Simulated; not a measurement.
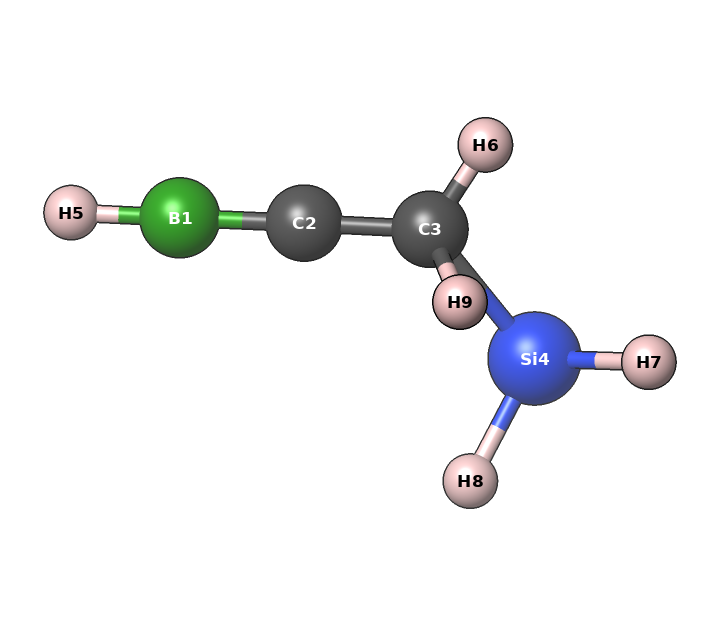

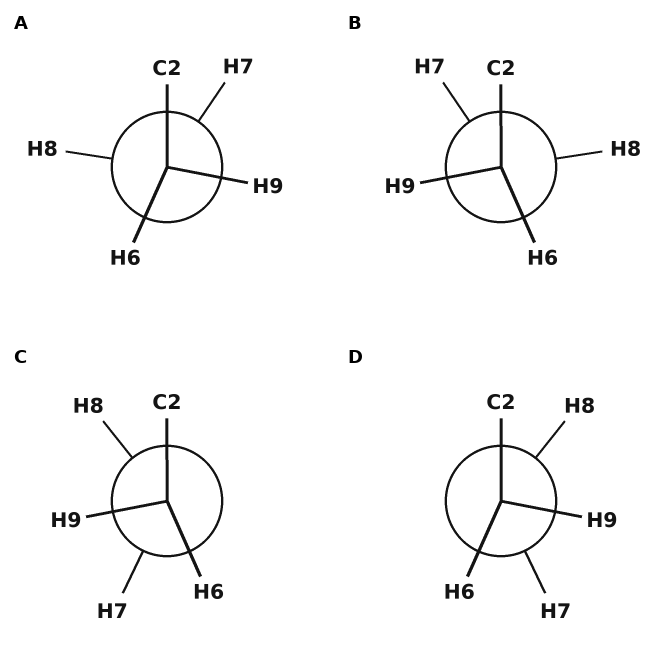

Distant atoms are faded towards the background colour. Bonds that would overlap in a projection are set slightly apart. The computed structure is the end point of a PBE0-D4/def2-TZVP optimisation. No frequency run is at hand to confirm it as a minimum.

### Which Newman projection shows the view along C3–Si4, with C3 in front?

C. The torsion angle C2–C3–Si4–H7 is −154°, antiperiplanar (anti).

Time and hardware: the PBE0-D4/def2-TZVP run behind this (9 atoms in its input) needed 50 s (wall time) on 2 threads of Intel Xeon at 2.5 GHz. The host was shared, and the program was a development build.
